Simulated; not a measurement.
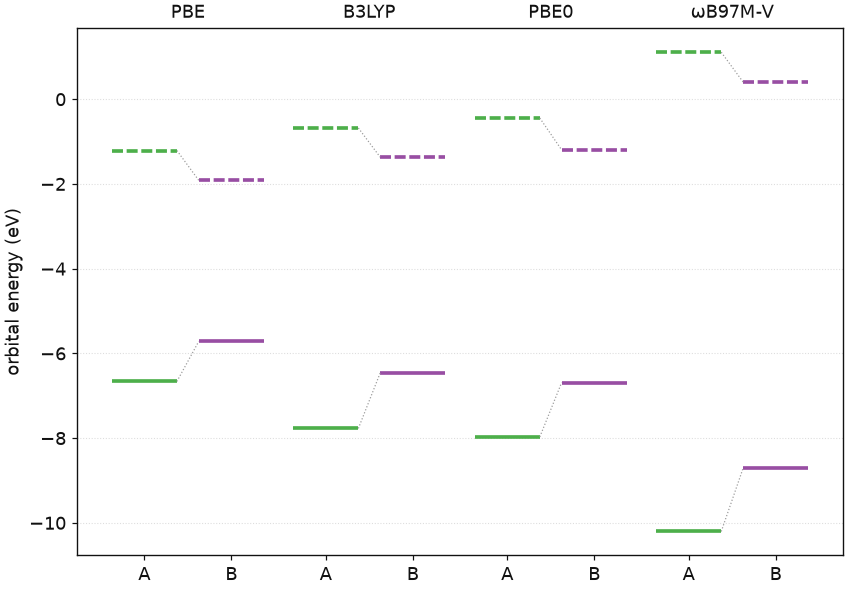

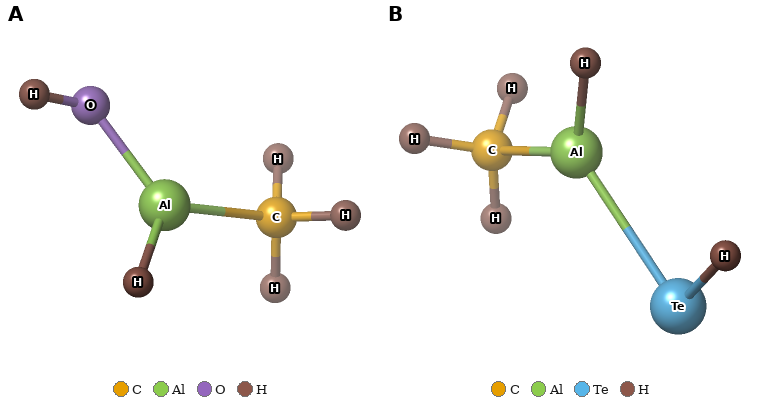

One change: A, CH₅AlO (SMILES [CH3][AlH][OH]), becomes B, CH₅AlTe (SMILES [CH3][AlH][TeH]). OH on Al is replaced by TeH. HOMO (solid) and LUMO (dashed) computed in def2-TZVPP at PBE0-D4/def2-TZVP geometries, both minima by their frequencies, gas phase. Empty levels above zero depend strongly on the basis.

### What does the change do to HOMO and LUMO?

PBE: the HOMO rises by 0.94 eV, the LUMO falls by 0.70 eV, and the separation goes from 5.45 to 3.81 eV. B3LYP: the HOMO rises by 1.31 eV, the LUMO falls by 0.69 eV, and the separation goes from 7.09 to 5.10 eV. PBE0: the HOMO rises by 1.28 eV, the LUMO falls by 0.75 eV, and the separation goes from 7.53 to 5.50 eV. ωB97M-V: the HOMO rises by 1.49 eV, the LUMO falls by 0.70 eV, and the separation goes from 11.31 to 9.12 eV.

### Do the functionals agree on the effect?

They agree on the direction for both levels; the HOMO shift lies between 0.94 and 1.49 eV and the LUMO shift between −0.75 and −0.69 eV, while the separations themselves differ by up to 5.9 eV between functionals.

Caveats: core potentials past krypton; spin-orbit coupling is left out, and with Te it can shift these values.
